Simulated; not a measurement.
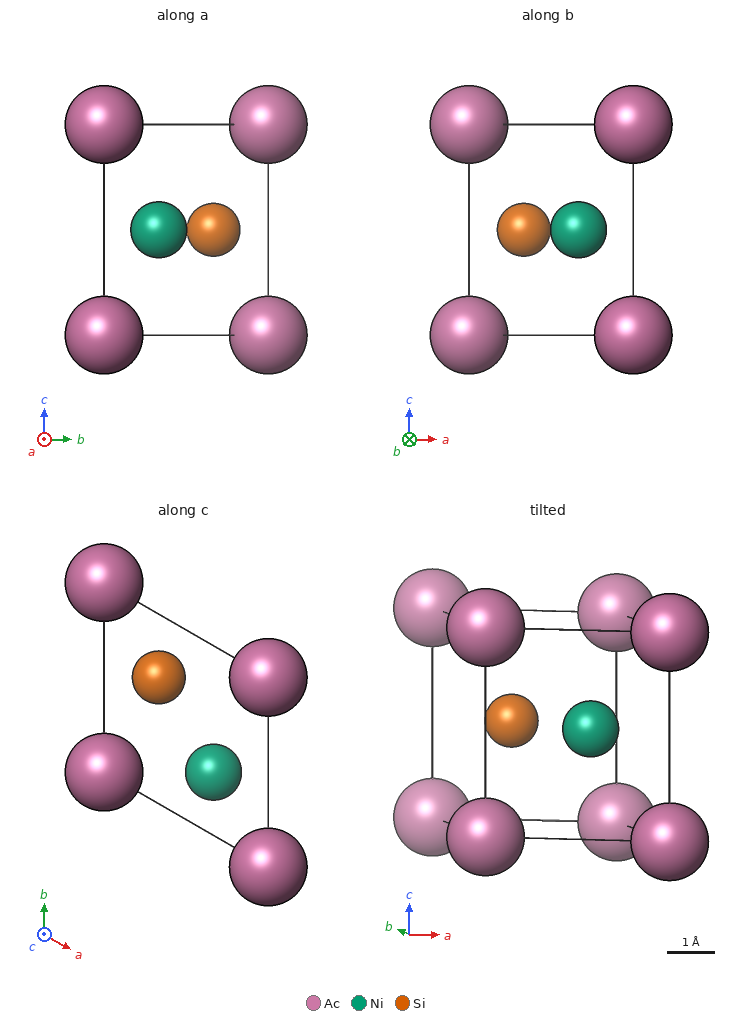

Spheres-only representation of a periodic structure, projected along the a axis, along the b axis, along the c axis and slightly off an axis. The lines enclose the conventional unit cell; boundary atoms appear with their images.

Lattice parameters: a = 4.0576 Å, b = 4.0576 Å, c = 4.5071 Å, α = 90.000°, β = 90.000°, γ = 120.000°.

Q: Write down what is shown as a CIF with its space group and independent sites.

A:
```cif
data_structure
_symmetry_space_group_name_H-M 'P -6 m 2'
_symmetry_Int_Tables_number 187
_cell_length_a 4.0576
_cell_length_b 4.0576
_cell_length_c 4.5071
_cell_angle_alpha 90.000
_cell_angle_beta 90.000
_cell_angle_gamma 120.000
_cell_volume 64.26
loop_
_atom_site_label
_atom_site_type_symbol
_atom_site_symmetry_multiplicity
_atom_site_Wyckoff_symbol
_atom_site_fract_x
_atom_site_fract_y
_atom_site_fract_z
_atom_site_occupancy
Ac1 Ac 1 a 0.0000 0.0000 0.0000 1
Ni1 Ni 1 f 0.6667 0.3333 0.5000 1
Si1 Si 1 d 0.3333 0.6667 0.5000 1
```

The structure comes from a structure type filled with these elements by a generator (whether the compound takes this form wasn't checked). Earlier steps of the study may have refined or changed the cell and positions. It was set up as input for a calculation with the program.

The run behind this (3 atoms in its input, 2 SCF iterations) was stopped at its time limit after 51 s of wall time on 4 threads of Arm Neoverse N1. Launch command: `dft run input.yaml --threads 4 --pin off --max-ram 4096MiB --backend cpu --events-out ev --progress --plain --runs-dir out`. The host was shared, and the program was a development build.
